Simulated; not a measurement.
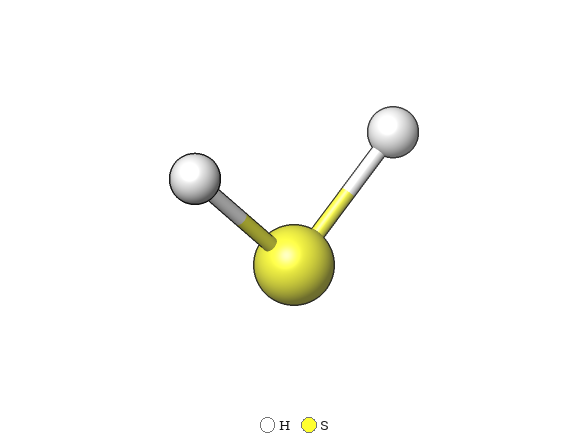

Ball-and-stick drawing of a structure.

Describe the molecule.

The molecule is H₂S. This geometry has C2v symmetry. Coordination: 1 S bent.

More results for the same structure follow; atom numbers are the same in all pictures, views and colours differ. Computed geometry: PBE0-D4/def2-TZVP optimisation.

### Dipole moment

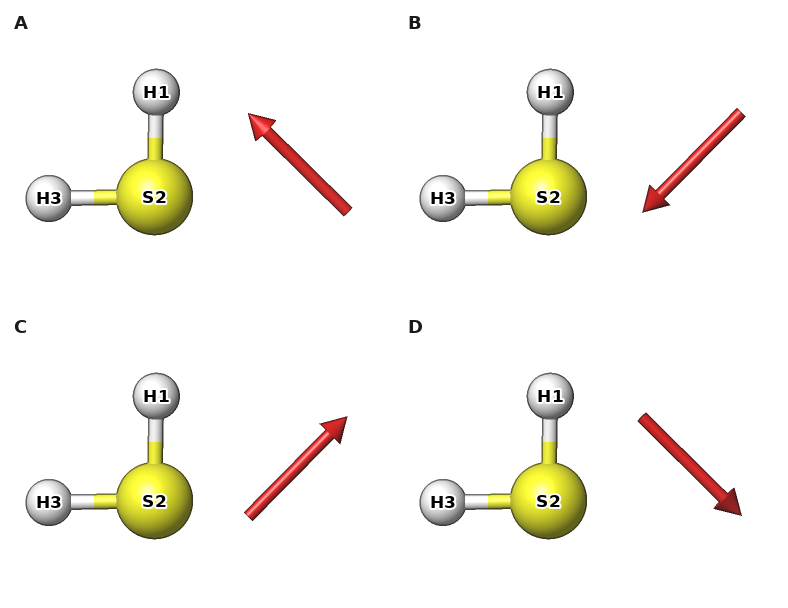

The same molecule four times, each with an arrow. Properties computed with RKS PBE0-D4/def2-TZVP.

Which arrow points along the dipole moment, from the negative to the positive end?

Answer. A. The dipole moment is 1.16 D; it points from the side of S2 to the side of H1, H3 (the outermost atoms at the two ends).

### Electronic properties

Properties computed with RKS PBE0-D4/def2-TZVPP.

Predict the main results.

- HOMO energy (Kohn–Sham orbital): −7.49 eV
- LUMO energy (Kohn–Sham orbital): 0.60 eV
- HOMO–LUMO gap: 8.09 eV

### Vibrations

Harmonic vibrations computed with RKS PBE0-D4/def2-TZVP at a stationary point of the same level.

List the wavenumbers.

Answer. 3 modes: 1209, 2723, 2739 cm⁻¹.

Wall time of the runs with 3 atoms in the input: PBE0-D4/def2-TZVPP, 0.25 s; PBE0-D4/def2-TZVP relaxation, 0.65 s; PBE0-D4/def2-TZVP vibrational analysis, 1.5 s. They ran on 4 threads of Arm Neoverse V1. This isn't a like-for-like benchmark. The hosts were shared with other jobs. The program was a development build.
